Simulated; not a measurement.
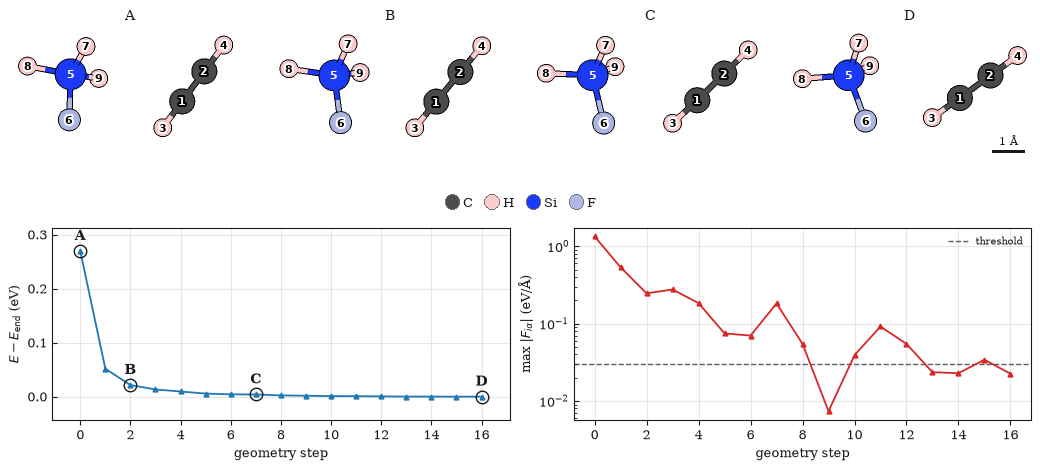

Frames of a relaxation of C2H5FSi (coarse preliminary run), marked on the history of the run. Style: ball-and-stick. Shown face on.

Method: RKS PBE-D4/def2-SVP. Set-up: force threshold 0.03 eV/Å; at most 250 steps.

### What happens along the run?

The energy falls by 0.270 eV in 16 geometry steps. Largest force component: 1.3 eV/Å at the start, 0.023 eV/Å at the end. The forces were under the threshold at step 9 (counted from 0), but the run went on from there. The atom that moves furthest after the best rigid fit is H4 (0.56 Å). By element the largest moves are H 0.56 Å, F 0.55 Å, C 0.24 Å, Si 0.08 Å. Near-neighbour distances that change, for instance: Si5–H7 1.453 → 1.499 Å, Si5–H8 1.455 → 1.500 Å, Si5–F6 1.611 → 1.651 Å, C1–H3 1.050 → 1.085 Å. Among the angles between lasting bonds that change: F6–Si5–H7 105.2° → 108.5°, H8–Si5–H9 113.6° → 110.5°, H7–Si5–H8 113.7° → 110.6°. From step 0 to 2: F6 moves most (0.37 Å), energy −0.248 eV. From step 2 to 7: H atoms move most (0.26 Å), energy −0.017 eV. From step 7 to 16: H4 moves most (0.37 Å), energy −0.004 eV.

```csv
step,"E − E(0), eV","largest force component, eV/Å"
0,0.0000,1.3402
1,-0.2178,0.5357
2,-0.2481,0.2463
3,-0.2563,0.2768
4,-0.2600,0.1841
5,-0.2639,0.0748
6,-0.2653,0.0700
7,-0.2655,0.1823
8,-0.2672,0.0549
9,-0.2679,0.0074
10,-0.2686,0.0391
11,-0.2686,0.0919
12,-0.2691,0.0547
13,-0.2694,0.0235
14,-0.2695,0.0229
15,-0.2696,0.0341
16,-0.2696,0.0225
```

Limits of the set-up: the start holds two separate molecules, 3.0 Å apart at their closest, whose relative position is a soft coordinate.

Timing: the run behind this (9 atoms in its input) took 11 s of wall time on 4 threads of Arm Neoverse V1. Command: `dft run in.yaml --threads 4 --pin off --events-out ev --progress --plain --max-ram 9574MiB`. The host was shared with other jobs. The program was a development build.
